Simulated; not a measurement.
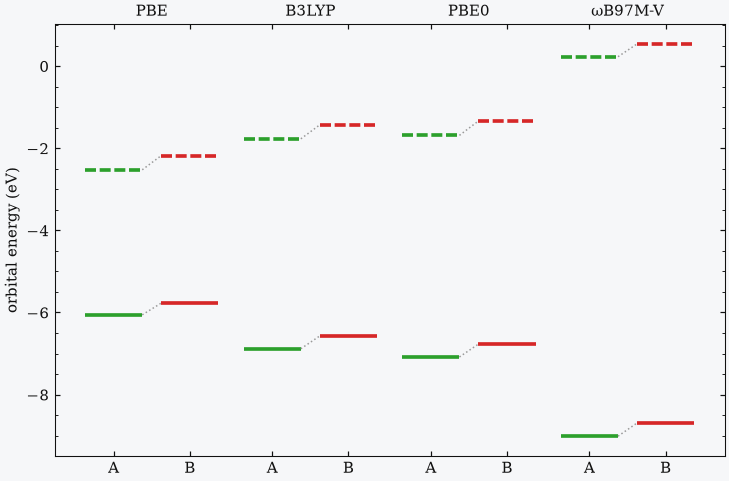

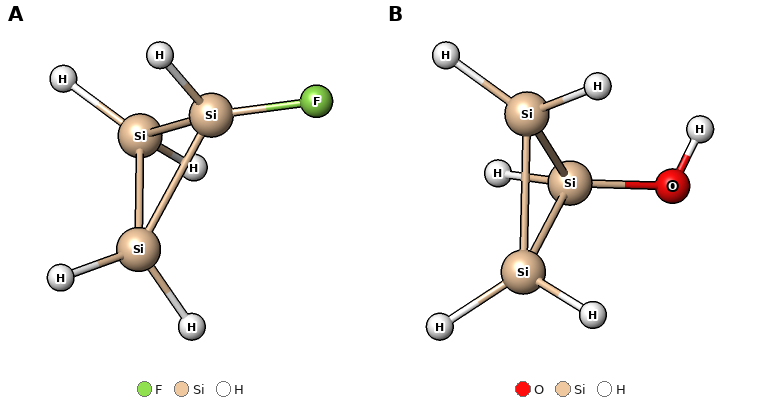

One change: A, Si₃H₅F (SMILES F[SiH]1[SiH2][SiH2]1), becomes B, Si₃H₆O (SMILES O[SiH]1[SiH2][SiH2]1). F on Si is replaced by OH. HOMO (solid) and LUMO (dashed) computed in def2-TZVPP at PBE0-D4/def2-TZVP geometries, both minima by their frequencies, gas phase. Empty levels above zero depend strongly on the basis.

What does the change do to HOMO and LUMO?

Answer. PBE: the HOMO rises by 0.29 eV, the LUMO rises by 0.35 eV, and the separation goes from 3.53 to 3.59 eV. B3LYP: the HOMO rises by 0.31 eV, the LUMO rises by 0.34 eV, and the separation goes from 5.11 to 5.14 eV. PBE0: the HOMO rises by 0.31 eV, the LUMO rises by 0.35 eV, and the separation goes from 5.40 to 5.43 eV. ωB97M-V: the HOMO rises by 0.32 eV, the LUMO rises by 0.31 eV, and the separation goes from 9.24 to 9.23 eV.

Do the functionals agree on the effect?

Answer. They agree on the direction for both levels; the HOMO shift lies between 0.29 and 0.32 eV and the LUMO shift between 0.31 and 0.35 eV, while the separations themselves differ by up to 5.7 eV between functionals.
